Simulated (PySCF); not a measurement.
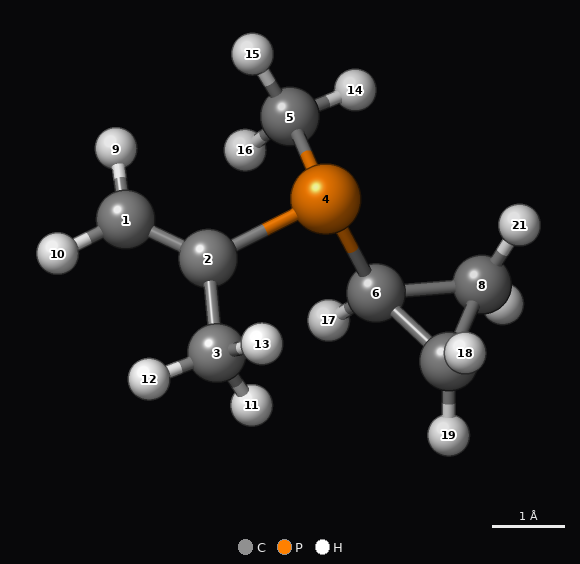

This is the input geometry for a relaxation of C₇H₁₃P. A ball-and-stick model, seen at a tilt.

The start comes from GFN2-xTB. Its atoms were then displaced at random by about 0.01 Å.

Computed with PySCF 2.14.0, density-fitted response routines, PBE0-D3(BJ)/def2-SVP geometry optimisation, gas phase.

```xyz
21

C    -2.5122    0.8345   -0.0182
C    -1.5815   -0.0585    0.0529
C    -1.7410   -1.4228   -0.5521
P    -0.0029    0.1666    1.0284
C     0.1220    2.0010    1.0455
C     1.1627   -0.1357   -0.3330
C     1.8339   -1.4875   -0.4350
C     2.6253   -0.3065    0.0429
H    -2.4527    1.8369    0.4524
H    -3.4546    0.6626   -0.5436
H    -0.9813   -1.5810   -1.3105
H    -2.7038   -1.5545   -0.9703
H    -1.5919   -2.1681    0.2144
H     1.1227    2.2512    1.3776
H    -0.5723    2.4173    1.7823
H    -0.0636    2.4478    0.0792
H     0.9558    0.3988   -1.2582
H     1.5428   -2.2355    0.2929
H     2.0318   -1.8872   -1.4171
H     3.3394    0.1170   -0.5945
H     2.8503   -0.2739    1.0871
```

What does the optimiser find from here?

Answer. After 5 geometry steps the energy has fallen by 23.6 kJ/mol. H9 moves most after the best rigid fit: 0.14 Å. Largest moves by element: H 0.14 Å, C 0.07 Å, P 0.06 Å. Some distances before and after: C1–C2 1.292 → 1.340 Å, C8–H20 1.047 → 1.093 Å, C3–H12 1.058 → 1.100 Å, C2–P4 1.869 → 1.836 Å. Among the angles between lasting bonds that change: H9–C1–H10 113.1° → 116.4°, C2–P4–C6 97.5° → 100.2°, C5–P4–C6 97.4° → 99.9°.

Step by step:

```tsv
step	E − E(0), kJ/mol
0	0.00
1	-22.70
2	-23.48
3	-23.48
4	-23.57
5	-23.58
```

The structure at the end:

```xyz
21

C    -2.5258    0.8705   -0.0601
C    -1.5743   -0.0668    0.0489
C    -1.7575   -1.4571   -0.4894
P    -0.0102    0.1919    0.9758
C     0.0932    2.0287    1.0917
C     1.2104   -0.1089   -0.3580
C     1.8329   -1.4743   -0.4828
C     2.6455   -0.3371    0.0410
H    -2.4082    1.8842    0.3297
H    -3.4792    0.6435   -0.5496
H    -0.9976   -1.6907   -1.2525
H    -2.7519   -1.5817   -0.9428
H    -1.6427   -2.2084    0.3094
H     1.0984    2.2870    1.4567
H    -0.6350    2.4040    1.8257
H    -0.0772    2.5261    0.1240
H     1.0454    0.4419   -1.2926
H     1.5152   -2.2444    0.2266
H     2.0407   -1.8464   -1.4896
H     3.4225    0.0905   -0.5981
H     2.8840   -0.3302    1.1092
```

After the run, drawn alike:

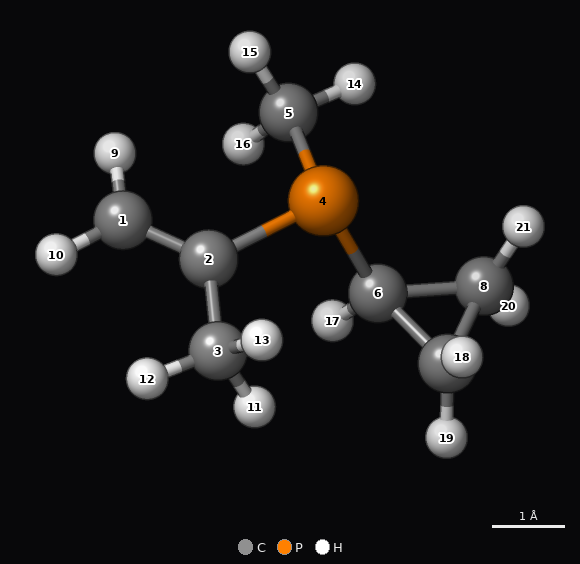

The PBE0-D3(BJ)/def2-SVP geometry optimisation behind this (21 atoms in its input) needed 98 s on one thread of Arm Neoverse V1, with a peak memory of 0.9 GiB. The host was shared with other jobs.
